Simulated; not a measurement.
C₃H₉N₃Si: molecular dynamics (part 1 of 4)

System: C₃H₉N₃Si.
Method: RKS CAM-B3LYP/STO-3G.

It belongs to a series of runs on one base structure; here: dynamics from the last frame of an earlier run.

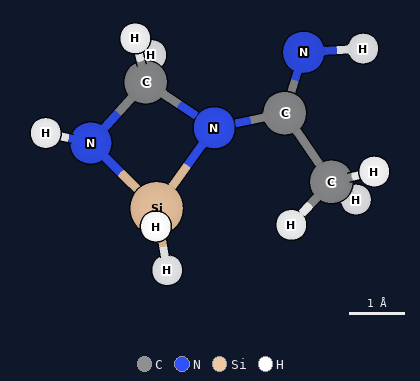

Figure 1. The input geometry (ball-and-stick view, seen at a tilt).

Input file:
```yaml
crystal:
  periodic: [false, false, false]
  atoms:
    - { symbol: C, position_ang: [1.107553, -0.786992, 1.73963] }
    - { symbol: C, position_ang: [1.213052, -0.341378, 0.269788] }
    - { symbol: "N", position_ang: [2.191132, -0.569271, -0.56416] }
    - { symbol: "N", position_ang: [0.01496, 0.26114, -0.105098] }
    - { symbol: C, position_ang: [-0.451887, 0.379533, -1.62642] }
    - { symbol: "N", position_ang: [-1.936655, 0.256528, -1.395089] }
    - { symbol: Si, position_ang: [-1.73701, 0.177324, 0.422355] }
    - { symbol: H, position_ang: [1.288231, -1.927879, 1.820701] }
    - { symbol: H, position_ang: [0.03159, -0.559908, 2.029025] }
    - { symbol: H, position_ang: [1.829976, -0.247747, 2.349074] }
    - { symbol: H, position_ang: [3.101542, -0.938397, -0.048748] }
    - { symbol: H, position_ang: [-0.123481, 1.385998, -2.004263] }
    - { symbol: H, position_ang: [-0.039641, -0.354837, -2.315708] }
    - { symbol: H, position_ang: [-2.492053, 1.032208, -1.769383] }
    - { symbol: H, position_ang: [-1.988148, 1.345016, 1.22081] }
    - { symbol: H, position_ang: [-2.264165, -1.058301, 0.985792] }
basis:
  gaussian: { orbitals: STO-3G }
hamiltonian:
  xc: cam_b3lyp
md:
  timestep: 0.5
  n_steps: 150
  ensemble: nve
  temperature: 700.0
  initial_velocities: maxwell_boltzmann
  seed: 635922
scf:
  lower_state_search: "off"
```

Machine: 1 thread of Arm Neoverse V1, 24 GiB of memory available, shared host.

Launched with:
```bash
dft run input.yaml --threads 1 --pin off --max-ram 2048MiB --backend cpu --events-out ev --progress --plain --runs-dir out
```

Log:
```
Engine: dft, aarch64-unknown-linux-gnu
Functional definition: CAM-B3LYP
  parameter alpha = 0.19
  parameter beta = 0.46
  parameter omega = 0.33/bohr
  parameter ac = 0.81
  exchange = (1 - alpha - beta)*b88_x + beta*b88_x_sr(omega) + alpha*exact_x + beta*exact_x_lr(omega)
  correlation = (1 - ac)*vwn5_c + ac*lyp_c
these checks for a lower state are left out or cut short: stability, starts, cluster_reference, orbital_swaps, neighbouring_geometries, increment
719 factors; integrals over basis functions are off by at most 1.2e-5 eV
285 factors; integrals over basis functions are off by at most 6.6e-7 eV
mean field evaluation 1: about -15405.3757 eV, gradient 3.8e1 eV
mean field evaluation 2: about -15404.6339 eV, gradient 4.6e1 eV
mean field evaluation 4: about -15410.1635 eV, gradient 2.2e0 eV
mean field evaluation 8: about -15410.0650 eV, gradient 1.4e-1 eV
mean field evaluation 16: about -15410.0651 eV, gradient 6.9e-6 eV
mean field -15410.06506916 eV, -566.3094459743 hartree, gradient 7.8e-6 eV, S^2 0.000000; 0 other end points of the search recorded, 0 dependent functions left out
the calculation of the forces begins
reference -15410.06518249 eV, -566.3094501390 hartree; 31, 31 occupied and 17, 17 virtual orbitals, 719 factors
md step     0: t =     0.00 fs  T =   700.0 K  F+E_penalty+E_count = -15410.06506916 eV  E_kin = 1.266748 eV  conserved = -15408.79832117 eV  (15 SCF iters)
these checks for a lower state are left out or cut short: stability, starts, cluster_reference, orbital_swaps, neighbouring_geometries, increment
719 factors; integrals over basis functions are off by at most 1.3e-5 eV
285 factors; integrals over basis functions are off by at most 6.4e-7 eV
mean field -15410.08208622 eV, -566.3100713399 hartree, gradient 1.7e-6 eV, S^2 0.000000; 0 other end points of the search recorded, 0 dependent functions left out
the calculation of the forces begins
reference -15410.08219950 eV, -566.3100755027 hartree; 31, 31 occupied and 17, 17 virtual orbitals, 719 factors
md step     1: t =     0.50 fs  T =   708.8 K  F+E_penalty+E_count = -15410.08208622 eV  E_kin = 1.282692 eV  conserved = -15408.79939464 eV  (21 SCF iters)
[... from here on the SCF iterations and repeated set-up lines of each step are left out, up to the last step ...]
md step     2: t =     1.00 fs  T =   698.8 K  F+E_penalty+E_count = -15410.06418713 eV  E_kin = 1.264539 eV  conserved = -15408.79964778 eV  (21 SCF iters)
md step     3: t =     1.50 fs  T =   667.7 K  F+E_penalty+E_count = -15410.00723915 eV  E_kin = 1.208221 eV  conserved = -15408.79901812 eV  (21 SCF iters)
md step     4: t =     2.00 fs  T =   620.8 K  F+E_penalty+E_count = -15409.92118706 eV  E_kin = 1.123480 eV  conserved = -15408.79770696 eV  (21 SCF iters)
md step     5: t =     2.50 fs  T =   569.6 K  F+E_penalty+E_count = -15409.82685801 eV  E_kin = 1.030726 eV  conserved = -15408.79613160 eV  (21 SCF iters)
md step     6: t =     3.00 fs  T =   527.4 K  F+E_penalty+E_count = -15409.74920881 eV  E_kin = 0.954343 eV  conserved = -15408.79486543 eV  (21 SCF iters)
md step     7: t =     3.50 fs  T =   505.0 K  F+E_penalty+E_count = -15409.70827119 eV  E_kin = 0.913838 eV  conserved = -15408.79443308 eV  (20 SCF iters)
md step     8: t =     4.00 fs  T =   506.2 K  F+E_penalty+E_count = -15409.71109163 eV  E_kin = 0.916080 eV  conserved = -15408.79501138 eV  (21 SCF iters)
md step     9: t =     4.50 fs  T =   526.4 K  F+E_penalty+E_count = -15409.74900406 eV  E_kin = 0.952669 eV  conserved = -15408.79633486 eV  (21 SCF iters)
md step    10: t =     5.00 fs  T =   554.6 K  F+E_penalty+E_count = -15409.80154935 eV  E_kin = 1.003638 eV  conserved = -15408.79791104 eV  (21 SCF iters)
md step    11: t =     5.50 fs  T =   577.5 K  F+E_penalty+E_count = -15409.84418832 eV  E_kin = 1.044977 eV  conserved = -15408.79921127 eV  (21 SCF iters)
md step    12: t =     6.00 fs  T =   584.2 K  F+E_penalty+E_count = -15409.85690062 eV  E_kin = 1.057188 eV  conserved = -15408.79971223 eV  (21 SCF iters)
md step    13: t =     6.50 fs  T =   571.0 K  F+E_penalty+E_count = -15409.83242931 eV  E_kin = 1.033369 eV  conserved = -15408.79906023 eV  (20 SCF iters)
md step    14: t =     7.00 fs  T =   543.7 K  F+E_penalty+E_count = -15409.78131910 eV  E_kin = 0.983882 eV  conserved = -15408.79743697 eV  (21 SCF iters)
md step    15: t =     7.50 fs  T =   515.6 K  F+E_penalty+E_count = -15409.72865279 eV  E_kin = 0.932964 eV  conserved = -15408.79568914 eV  (21 SCF iters)
md step    16: t =     8.00 fs  T =   500.8 K  F+E_penalty+E_count = -15409.70111573 eV  E_kin = 0.906266 eV  conserved = -15408.79484936 eV  (21 SCF iters)
md step    17: t =     8.50 fs  T =   506.3 K  F+E_penalty+E_count = -15409.71159445 eV  E_kin = 0.916219 eV  conserved = -15408.79537553 eV  (21 SCF iters)
md step    18: t =     9.00 fs  T =   527.9 K  F+E_penalty+E_count = -15409.75224383 eV  E_kin = 0.955377 eV  conserved = -15408.79686644 eV  (20 SCF iters)
md step    19: t =     9.50 fs  T =   553.6 K  F+E_penalty+E_count = -15409.80021868 eV  E_kin = 1.001742 eV  conserved = -15408.79847653 eV  (21 SCF iters)
md step    20: t =    10.00 fs  T =   569.6 K  F+E_penalty+E_count = -15409.83036218 eV  E_kin = 1.030861 eV  conserved = -15408.79950085 eV  (21 SCF iters)
md step    21: t =    10.50 fs  T =   567.4 K  F+E_penalty+E_count = -15409.82632211 eV  E_kin = 1.026700 eV  conserved = -15408.79962208 eV  (21 SCF iters)
md step    22: t =    11.00 fs  T =   545.5 K  F+E_penalty+E_count = -15409.78599310 eV  E_kin = 0.987151 eV  conserved = -15408.79884239 eV  (21 SCF iters)
md step    23: t =    11.50 fs  T =   510.8 K  F+E_penalty+E_count = -15409.72181356 eV  E_kin = 0.924449 eV  conserved = -15408.79736455 eV  (21 SCF iters)
md step    24: t =    12.00 fs  T =   476.2 K  F+E_penalty+E_count = -15409.65730940 eV  E_kin = 0.861674 eV  conserved = -15408.79563552 eV  (22 SCF iters)
md step    25: t =    12.50 fs  T =   456.1 K  F+E_penalty+E_count = -15409.61975218 eV  E_kin = 0.825418 eV  conserved = -15408.79433442 eV  (22 SCF iters)
md step    26: t =    13.00 fs  T =   461.6 K  F+E_penalty+E_count = -15409.62943670 eV  E_kin = 0.835312 eV  conserved = -15408.79412447 eV  (22 SCF iters)
md step    27: t =    13.50 fs  T =   494.3 K  F+E_penalty+E_count = -15409.68963440 eV  E_kin = 0.894437 eV  conserved = -15408.79519704 eV  (22 SCF iters)
md step    28: t =    14.00 fs  T =   545.3 K  F+E_penalty+E_count = -15409.78384588 eV  E_kin = 0.986785 eV  conserved = -15408.79706123 eV  (22 SCF iters)
md step    29: t =    14.50 fs  T =   599.2 K  F+E_penalty+E_count = -15409.88321844 eV  E_kin = 1.084350 eV  conserved = -15408.79886811 eV  (21 SCF iters)
md step    30: t =    15.00 fs  T =   640.8 K  F+E_penalty+E_count = -15409.95950566 eV  E_kin = 1.159590 eV  conserved = -15408.79991609 eV  (21 SCF iters)
md step    31: t =    15.50 fs  T =   661.1 K  F+E_penalty+E_count = -15409.99615366 eV  E_kin = 1.196273 eV  conserved = -15408.79988063 eV  (21 SCF iters)
md step    32: t =    16.00 fs  T =   660.3 K  F+E_penalty+E_count = -15409.99362851 eV  E_kin = 1.194822 eV  conserved = -15408.79880613 eV  (21 SCF iters)
md step    33: t =    16.50 fs  T =   647.4 K  F+E_penalty+E_count = -15409.96861513 eV  E_kin = 1.171497 eV  conserved = -15408.79711778 eV  (21 SCF iters)
md step    34: t =    17.00 fs  T =   636.3 K  F+E_penalty+E_count = -15409.94706423 eV  E_kin = 1.151462 eV  conserved = -15408.79560175 eV  (21 SCF iters)
md step    35: t =    17.50 fs  T =   639.3 K  F+E_penalty+E_count = -15409.95198472 eV  E_kin = 1.156901 eV  conserved = -15408.79508376 eV  (21 SCF iters)
md step    36: t =    18.00 fs  T =   660.5 K  F+E_penalty+E_count = -15409.99109068 eV  E_kin = 1.195218 eV  conserved = -15408.79587257 eV  (21 SCF iters)
md step    37: t =    18.50 fs  T =   693.4 K  F+E_penalty+E_count = -15410.05223896 eV  E_kin = 1.254732 eV  conserved = -15408.79750711 eV  (21 SCF iters)
md step    38: t =    19.00 fs  T =   724.4 K  F+E_penalty+E_count = -15410.11007782 eV  E_kin = 1.310926 eV  conserved = -15408.79915205 eV  (21 SCF iters)
md step    39: t =    19.50 fs  T =   739.7 K  F+E_penalty+E_count = -15410.13871735 eV  E_kin = 1.338599 eV  conserved = -15408.80011854 eV  (21 SCF iters)
md step    40: t =    20.00 fs  T =   730.7 K  F+E_penalty+E_count = -15410.12243924 eV  E_kin = 1.322298 eV  conserved = -15408.80014157 eV  (20 SCF iters)
md step    41: t =    20.50 fs  T =   696.9 K  F+E_penalty+E_count = -15410.06032237 eV  E_kin = 1.261051 eV  conserved = -15408.79927099 eV  (20 SCF iters)
md step    42: t =    21.00 fs  T =   645.5 K  F+E_penalty+E_count = -15409.96583841 eV  E_kin = 1.168127 eV  conserved = -15408.79771170 eV  (20 SCF iters)
md step    43: t =    21.50 fs  T =   590.0 K  F+E_penalty+E_count = -15409.86352538 eV  E_kin = 1.067701 eV  conserved = -15408.79582481 eV  (20 SCF iters)
md step    44: t =    22.00 fs  T =   546.3 K  F+E_penalty+E_count = -15409.78286717 eV  E_kin = 0.988646 eV  conserved = -15408.79422150 eV  (20 SCF iters)
md step    45: t =    22.50 fs  T =   527.7 K  F+E_penalty+E_count = -15409.74852032 eV  E_kin = 0.954875 eV  conserved = -15408.79364502 eV  (21 SCF iters)
md step    46: t =    23.00 fs  T =   538.5 K  F+E_penalty+E_count = -15409.76908777 eV  E_kin = 0.974575 eV  conserved = -15408.79451325 eV  (21 SCF iters)
md step    47: t =    23.50 fs  T =   571.8 K  F+E_penalty+E_count = -15409.83119881 eV  E_kin = 1.034701 eV  conserved = -15408.79649817 eV  (21 SCF iters)
md step    48: t =    24.00 fs  T =   611.2 K  F+E_penalty+E_count = -15409.90470394 eV  E_kin = 1.106056 eV  conserved = -15408.79864782 eV  (21 SCF iters)
md step    49: t =    24.50 fs  T =   639.3 K  F+E_penalty+E_count = -15409.95690339 eV  E_kin = 1.156885 eV  conserved = -15408.80001802 eV  (21 SCF iters)
md step    50: t =    25.00 fs  T =   645.0 K  F+E_penalty+E_count = -15409.96723039 eV  E_kin = 1.167163 eV  conserved = -15408.80006728 eV  (21 SCF iters)
md step    51: t =    25.50 fs  T =   628.4 K  F+E_penalty+E_count = -15409.93591678 eV  E_kin = 1.137162 eV  conserved = -15408.79875494 eV  (21 SCF iters)
md step    52: t =    26.00 fs  T =   601.3 K  F+E_penalty+E_count = -15409.88459254 eV  E_kin = 1.088048 eV  conserved = -15408.79654503 eV  (21 SCF iters)
md step    53: t =    26.50 fs  T =   582.3 K  F+E_penalty+E_count = -15409.84822069 eV  E_kin = 1.053715 eV  conserved = -15408.79450560 eV  (21 SCF iters)
md step    54: t =    27.00 fs  T =   588.2 K  F+E_penalty+E_count = -15409.85839106 eV  E_kin = 1.064516 eV  conserved = -15408.79387473 eV  (21 SCF iters)
md step    55: t =    27.50 fs  T =   624.2 K  F+E_penalty+E_count = -15409.92478402 eV  E_kin = 1.129620 eV  conserved = -15408.79516424 eV  (21 SCF iters)
md step    56: t =    28.00 fs  T =   679.7 K  F+E_penalty+E_count = -15410.02772723 eV  E_kin = 1.230046 eV  conserved = -15408.79768148 eV  (21 SCF iters)
md step    57: t =    28.50 fs  T =   734.0 K  F+E_penalty+E_count = -15410.12836135 eV  E_kin = 1.328226 eV  conserved = -15408.80013548 eV  (21 SCF iters)
md step    58: t =    29.00 fs  T =   766.1 K  F+E_penalty+E_count = -15410.18798334 eV  E_kin = 1.386419 eV  conserved = -15408.80156462 eV  (21 SCF iters)
md step    59: t =    29.50 fs  T =   763.5 K  F+E_penalty+E_count = -15410.18327386 eV  E_kin = 1.381628 eV  conserved = -15408.80164634 eV  (21 SCF iters)
md step    60: t =    30.00 fs  T =   724.8 K  F+E_penalty+E_count = -15410.11216060 eV  E_kin = 1.311681 eV  conserved = -15408.80047922 eV  (21 SCF iters)
md step    61: t =    30.50 fs  T =   660.0 K  F+E_penalty+E_count = -15409.99273943 eV  E_kin = 1.194361 eV  conserved = -15408.79837836 eV  (21 SCF iters)
md step    62: t =    31.00 fs  T =   587.0 K  F+E_penalty+E_count = -15409.85810464 eV  E_kin = 1.062204 eV  conserved = -15408.79590090 eV  (21 SCF iters)
md step    63: t =    31.50 fs  T =   526.7 K  F+E_penalty+E_count = -15409.74705069 eV  E_kin = 0.953148 eV  conserved = -15408.79390248 eV  (21 SCF iters)
md step    64: t =    32.00 fs  T =   495.8 K  F+E_penalty+E_count = -15409.69050175 eV  E_kin = 0.897233 eV  conserved = -15408.79326842 eV  (21 SCF iters)
md step    65: t =    32.50 fs  T =   499.4 K  F+E_penalty+E_count = -15409.69809135 eV  E_kin = 0.903749 eV  conserved = -15408.79434217 eV  (21 SCF iters)
md step    66: t =    33.00 fs  T =   528.6 K  F+E_penalty+E_count = -15409.75318381 eV  E_kin = 0.956581 eV  conserved = -15408.79660325 eV  (21 SCF iters)
md step    67: t =    33.50 fs  T =   564.7 K  F+E_penalty+E_count = -15409.82084419 eV  E_kin = 1.021859 eV  conserved = -15408.79898567 eV  (21 SCF iters)
md step    68: t =    34.00 fs  T =   587.8 K  F+E_penalty+E_count = -15409.86418086 eV  E_kin = 1.063680 eV  conserved = -15408.80050074 eV  (21 SCF iters)
md step    69: t =    34.50 fs  T =   585.4 K  F+E_penalty+E_count = -15409.85988472 eV  E_kin = 1.059278 eV  conserved = -15408.80060626 eV  (21 SCF iters)
md step    70: t =    35.00 fs  T =   556.9 K  F+E_penalty+E_count = -15409.80699019 eV  E_kin = 1.007731 eV  conserved = -15408.79925906 eV  (21 SCF iters)
md step    71: t =    35.50 fs  T =   514.4 K  F+E_penalty+E_count = -15409.72768250 eV  E_kin = 0.930834 eV  conserved = -15408.79684868 eV  (21 SCF iters)
md step    72: t =    36.00 fs  T =   478.6 K  F+E_penalty+E_count = -15409.66046051 eV  E_kin = 0.866158 eV  conserved = -15408.79430228 eV  (21 SCF iters)
md step    73: t =    36.50 fs  T =   470.8 K  F+E_penalty+E_count = -15409.64498447 eV  E_kin = 0.852036 eV  conserved = -15408.79294871 eV  (21 SCF iters)
md step    74: t =    37.00 fs  T =   501.8 K  F+E_penalty+E_count = -15409.70176396 eV  E_kin = 0.908037 eV  conserved = -15408.79372658 eV  (21 SCF iters)
md step    75: t =    37.50 fs  T =   564.9 K  F+E_penalty+E_count = -15409.81853939 eV  E_kin = 1.022245 eV  conserved = -15408.79629475 eV  (21 SCF iters)
md step    76: t =    38.00 fs  T =   638.9 K  F+E_penalty+E_count = -15409.95540204 eV  E_kin = 1.156105 eV  conserved = -15408.79929689 eV  (21 SCF iters)
md step    77: t =    38.50 fs  T =   698.3 K  F+E_penalty+E_count = -15410.06509584 eV  E_kin = 1.263659 eV  conserved = -15408.80143641 eV  (21 SCF iters)
md step    78: t =    39.00 fs  T =   724.4 K  F+E_penalty+E_count = -15410.11303898 eV  E_kin = 1.310910 eV  conserved = -15408.80212911 eV  (21 SCF iters)
md step    79: t =    39.50 fs  T =   710.5 K  F+E_penalty+E_count = -15410.08709550 eV  E_kin = 1.285702 eV  conserved = -15408.80139386 eV  (21 SCF iters)
md step    80: t =    40.00 fs  T =   662.3 K  F+E_penalty+E_count = -15409.99809310 eV  E_kin = 1.198578 eV  conserved = -15408.79951494 eV  (21 SCF iters)
md step    81: t =    40.50 fs  T =   595.9 K  F+E_penalty+E_count = -15409.87533660 eV  E_kin = 1.078335 eV  conserved = -15408.79700111 eV  (21 SCF iters)
md step    82: t =    41.00 fs  T =   532.4 K  F+E_penalty+E_count = -15409.75810637 eV  E_kin = 0.963444 eV  conserved = -15408.79466271 eV  (21 SCF iters)
md step    83: t =    41.50 fs  T =   491.4 K  F+E_penalty+E_count = -15409.68268432 eV  E_kin = 0.889258 eV  conserved = -15408.79342621 eV  (20 SCF iters)
md step    84: t =    42.00 fs  T =   483.2 K  F+E_penalty+E_count = -15409.66819630 eV  E_kin = 0.874403 eV  conserved = -15408.79379288 eV  (20 SCF iters)
md step    85: t =    42.50 fs  T =   504.9 K  F+E_penalty+E_count = -15409.70913531 eV  E_kin = 0.913681 eV  conserved = -15408.79545431 eV  (20 SCF iters)
md step    86: t =    43.00 fs  T =   542.8 K  F+E_penalty+E_count = -15409.77988526 eV  E_kin = 0.982331 eV  conserved = -15408.79755382 eV  (21 SCF iters)
md step    87: t =    43.50 fs  T =   579.3 K  F+E_penalty+E_count = -15409.84755277 eV  E_kin = 1.048242 eV  conserved = -15408.79931087 eV  (21 SCF iters)
md step    88: t =    44.00 fs  T =   598.9 K  F+E_penalty+E_count = -15409.88420763 eV  E_kin = 1.083853 eV  conserved = -15408.80035504 eV  (21 SCF iters)
md step    89: t =    44.50 fs  T =   592.9 K  F+E_penalty+E_count = -15409.87354546 eV  E_kin = 1.073024 eV  conserved = -15408.80052142 eV  (21 SCF iters)
md step    90: t =    45.00 fs  T =   560.7 K  F+E_penalty+E_count = -15409.81420690 eV  E_kin = 1.014650 eV  conserved = -15408.79955640 eV  (21 SCF iters)
md step    91: t =    45.50 fs  T =   511.8 K  F+E_penalty+E_count = -15409.72341185 eV  E_kin = 0.926115 eV  conserved = -15408.79729677 eV  (21 SCF iters)
```

Cost: the CAM-B3LYP/STO-3G dynamics run behind this (16 atoms in its input) took 10 min on one thread of Arm Neoverse V1. The machine was shared, and the program was a development build.
